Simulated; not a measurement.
System: GeSb₂Te₄.

```cif
data_structure
_symmetry_space_group_name_H-M 'P 1'
_symmetry_Int_Tables_number 1
_cell_length_a 4.2423
_cell_length_b 4.2423
_cell_length_c 40.2150
_cell_angle_alpha 90.004
_cell_angle_beta 89.996
_cell_angle_gamma 120.012
_cell_volume 626.70
loop_
_atom_site_label
_atom_site_type_symbol
_atom_site_fract_x
_atom_site_fract_y
_atom_site_fract_z
_atom_site_occupancy
Te1 Te 0.99998 0.00002 0.36666 1
Te2 Te 0.33331 0.66669 0.03333 1
Te3 Te 0.66664 0.33336 0.70000 1
Sb1 Sb 0.99998 0.00002 0.07596 1
Sb2 Sb 0.66664 0.33336 0.40930 1
Sb3 Sb 0.33331 0.66669 0.74263 1
Te4 Te 0.99998 0.00002 0.79204 1
Te5 Te 0.66665 0.33335 0.12537 1
Te6 Te 0.33331 0.66669 0.45870 1
Ge1 Ge 0.00000 0.00000 0.50000 1
Ge2 Ge 0.33333 0.66667 0.16667 1
Ge3 Ge 0.66667 0.33333 0.83333 1
Te7 Te 0.00002 0.99998 0.20796 1
Te8 Te 0.66669 0.33331 0.54130 1
Te9 Te 0.33335 0.66665 0.87463 1
Sb4 Sb 0.00002 0.99998 0.92404 1
Sb5 Sb 0.66669 0.33331 0.25737 1
Sb6 Sb 0.33336 0.66664 0.59070 1
Te10 Te 0.00002 0.99998 0.63334 1
Te11 Te 0.33336 0.66664 0.30000 1
Te12 Te 0.66669 0.33331 0.96667 1
```

Space group R-3m; a generated structure, not necessarily the stable one.

The calculation used DFT PBEsol, scalar-relativistic, plane waves, PAW.

Q: What can the converged valence pseudo-density and electron localisation function tell about the bonding?

A: Ge–Te (2.96 Å): ρ is about 0.27 e/Å³ halfway; the ELF peaks at about 0.65 in the valence shell of Te, 1.3 Å from its nucleus, and is about 0.55 at the midpoint.
Sb–Te (2.99 Å): ρ at the midpoint is about 0.32 e/Å³; the ELF peaks at about 0.65 in the valence shell of Te, 1.3 Å from its nucleus, and is about 0.60 at the midpoint.
Sb–Te (3.15 Å): ρ at the midpoint is about 0.23 e/Å³; the ELF peaks at about 0.60 in the valence shell of Te, 1.3 Å from its nucleus, and is about 0.45 at the midpoint.

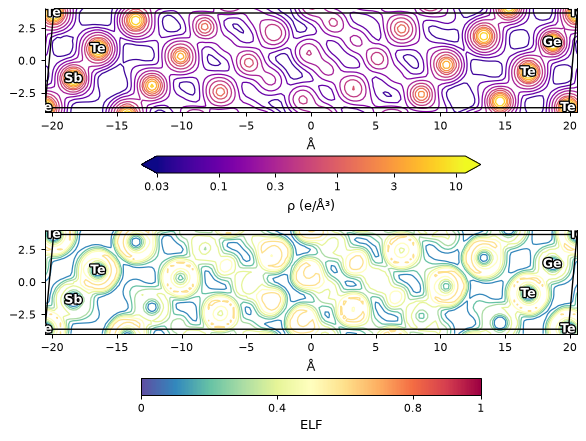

Computed valence pseudo-density and electron localisation function on the (111) plane of the conventional cell, in this order. Atoms just off the plane (Te, 0.3 Å away, Sb, 0.3 Å away and Ge, 0.6 Å away) can leave unmarked features too.

In a PAW calculation such maps are meaningful between the atoms, not at the nuclei.

Timing: the PBEsol cell relaxation behind this (7 atoms in its input) took 46 s of wall time on 8 threads of Arm Neoverse V2, with a peak memory of 1.3 GiB. Command: `dft run input.yaml --threads 8 --pin off --max-ram 24576MiB --backend cpu --events-out ev --progress --plain --runs-dir out`. The host was shared with other jobs. The program was a development build.
